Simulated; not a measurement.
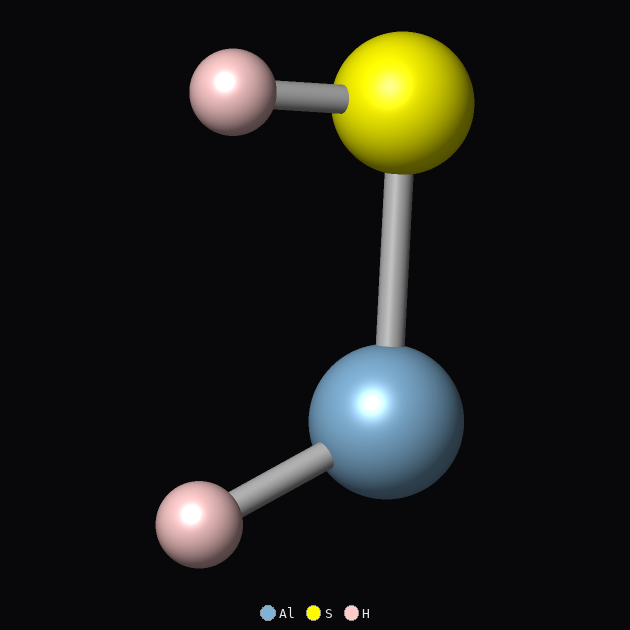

Simulated data, not a measurement (program: the program).

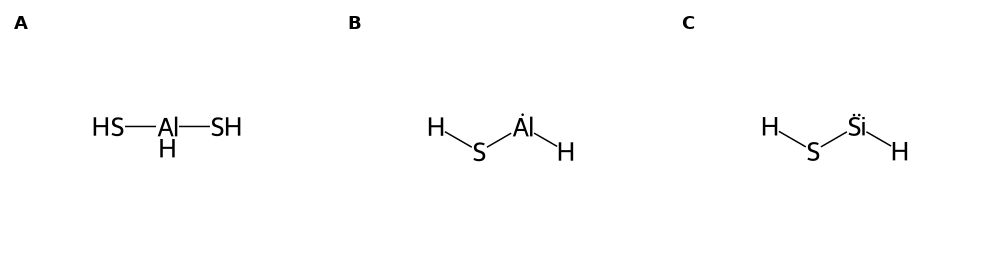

### The first picture shows one of the molecules drawn in the second. Which?

B, `[AlH][SH]`.

Run times: 3 timed runs behind this (inputs of 4 to 6 atoms) took 4.2 to 15 s of wall time each, on 2 threads (processor not recorded). The program was a development build.
